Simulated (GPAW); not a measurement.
# CN in line between two Ta chains: one junction, four ways to compute it

The conductance of CN in line between two Ta chains at zero bias, for electrons of each energy, on one geometry (GPAW), by PBE and DZP basis; PBE and SZP basis; PBE and SZ basis; LDA and DZP basis. SZ, SZP and DZP are atomic-orbital bases of growing size. The atoms stand where they were built, without relaxation. Spin–orbit coupling is left out. Both spins are treated alike.

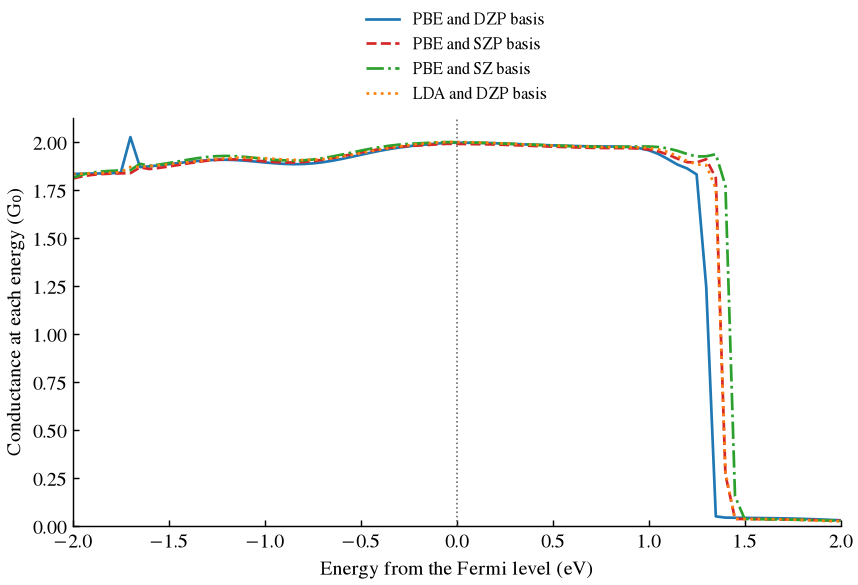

| run | conductance at the Fermi level (G₀ = 2e²/h) |
| --- | --- |
| PBE and DZP basis | 2.00 |
| PBE and SZP basis | 1.99 |
| PBE and SZ basis | 2.00 |
| LDA and DZP basis | 2.00 |

At the Fermi level the conductances lie within 1 % of each other. The largest difference from the first one anywhere in the window is 1.9 G₀.

Measured cost of this study's runs, whether or not they are used above (GPAW, transmission, Ta14CN, 16 atoms, k-mesh 1×1×2, transverse mesh 1×1), all on 1 thread of Arm Neoverse V2, shared host:

| level | basis | wall time |
| --- | --- | --- |
| PBE, LCAO | dzp | 5 min |
| PBE, LCAO | szp(dzp) | 2.9 min |
| PBE, LCAO | sz(dzp) | 2.4 min |
| LDA, LCAO | dzp | 4.3 min |
